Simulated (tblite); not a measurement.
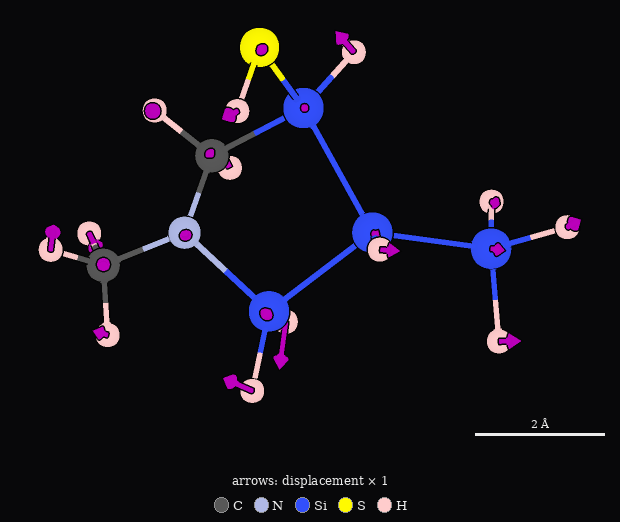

This is a relaxation of C$_{2}$H$_{13}$NSSi$_{4}$. The starting structure is drawn; purple arrows show the displacements, at their true length. The two geometries are superimposed by the best rigid fit.

A ball-and-stick model, seen at a tilt.

Method: GFN2-xTB geometry optimisation, gas phase (tblite 0.8.0). 

Question: Which element moves most?

Answer: Hydrogen: up to 0.92 Å, against 0.30 Å for carbon.

Question: What did the optimiser do to the structure, and how much energy did it gain?

Answer: The largest move after the best rigid fit is that of an H atom, 0.92 Å. By element the largest moves are H 0.92 Å, C 0.30 Å, Si 0.30 Å, N 0.25 Å, S 0.25 Å. Near-neighbour distances that change, for instance: Si–Si 2.202 → 2.320 Å, Si–Si 2.241 → 2.327 Å, N–Si 1.808 → 1.726 Å, Si–Si 2.257 → 2.333 Å. Among the angles between lasting bonds that change: C–N–Si 107.3° → 125.3°, Si–Si–H 111.7° → 128.0°, S–Si–H 114.1° → 99.3°. Among other motions, torsion angles change about S–Si by about 25°, Si–Si by about 25°. After 136 geometry steps the energy has fallen by 113.7 kJ/mol. The run took 3 s on 1 thread of Arm Neoverse N1, on a shared host.
